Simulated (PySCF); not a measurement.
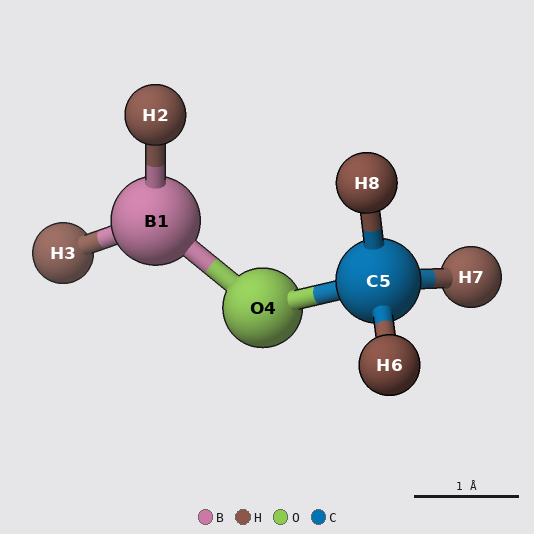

Orthographic view with a scale bar. The geometry was computed by an optimisation with PBE0-D4/def2-TZVP. No frequency run is at hand to confirm it as a minimum.

Give an XYZ file in the frame of the picture: x to the right, y up, z towards the viewer, origin at the mean of the atomic positions.

```xyz
8
CH5BO
B   -1.21   0.29  -0.53
H   -1.21   1.31   0.10
H   -2.10  -0.03  -1.26
O   -0.17  -0.56  -0.45
C    0.95  -0.30   0.38
H    1.06  -1.11   1.09
H    1.84  -0.26  -0.25
H    0.84   0.65   0.91
```

Timing: the PBE0-D4/def2-TZVP relaxation behind this (8 atoms in its input) took 22 s of wall time on 4 threads of Intel Xeon at 2.5 GHz. The host was shared with other jobs.
